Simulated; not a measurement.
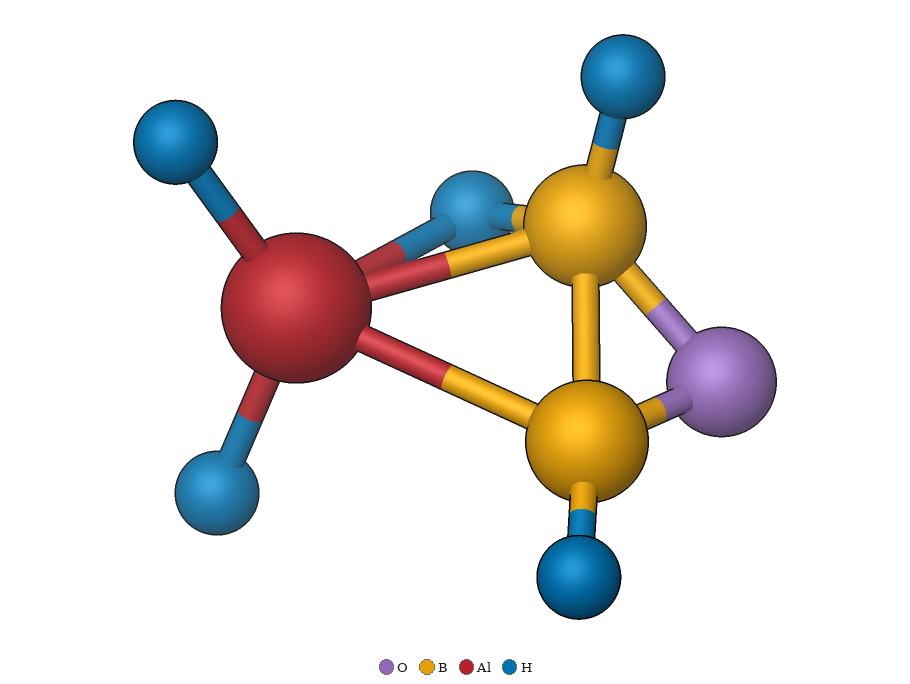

The computed structure is the end point of a PBE0-D4/def2-TZVP optimisation. No frequency run is at hand to confirm it as a minimum. Method: RKS r2SCAN-D4/def2-TZVPP.

What does the calculation give?

The species is AlB2H5O.
- dispersion correction: −3.5 kJ/mol

Run time: the r2SCAN-D4/def2-TZVPP run behind this (9 atoms in its input) took 4.8 s on 2 threads of Arm Neoverse V1. The host was shared, so the time is rough. The program was a development build.
